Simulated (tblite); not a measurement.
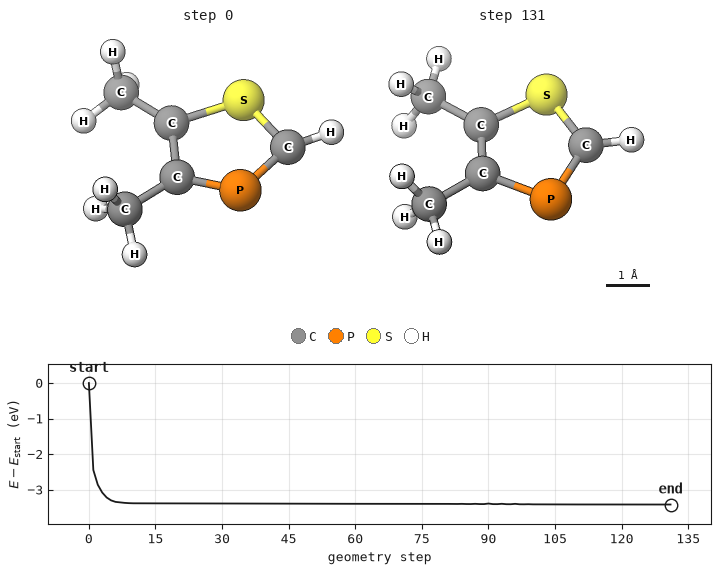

First and last geometry of a relaxation of C5H7PS, with the history of the run. A ball-and-stick model, seen at a tilt.

Level of theory: GFN2-xTB geometry optimisation, gas phase (tblite). 

Q: Read the history and describe the run.

A: It converged. The atom that moves furthest after the best rigid fit is an H atom (0.92 Å). By element the largest moves are H 0.92 Å, S 0.29 Å, P 0.27 Å, C 0.24 Å. Some distances before and after: P–S 2.455 → 2.932 Å, C–P 1.555 → 1.779 Å, C–C 1.486 → 1.361 Å, C–P 1.586 → 1.701 Å. Among the angles between lasting bonds that change: P–C–H 153.5° → 125.0°, C–P–C 118.2° → 93.2°, P–C–S 97.2° → 118.4°. Among other motions, torsion angles change about C–C by about 50°. After 131 geometry steps the energy has fallen by 3.415 eV. The run took 0.64 s on 1 thread of Arm Neoverse V2, on a shared host.

| step | E − E(0), eV |
| --- | --- |
| 0 | 0.0000 |
| 1 | -2.4444 |
| 2 | -2.8578 |
| 3 | -3.0777 |
| 4 | -3.2176 |
| 5 | -3.2988 |
| 6 | -3.3411 |
| 7 | -3.3546 |
| 8 | -3.3682 |
| 9 | -3.3765 |
| 10 | -3.3805 |
| 16 | -3.3825 |
| 23 | -3.3839 |
| 29 | -3.3856 |
| 35 | -3.3881 |
| 42 | -3.3934 |
| 48 | -3.3942 |
| 55 | -3.3947 |
| 61 | -3.3948 |
| 67 | -3.3951 |
| 74 | -3.3959 |
| 80 | -3.3985 |
| 86 | -3.4017 |
| 93 | -3.3945 |
| 99 | -3.4065 |
| 106 | -3.4130 |
| 112 | -3.4140 |
| 118 | -3.4150 |
| 125 | -3.4152 |
| 131 | -3.4154 |
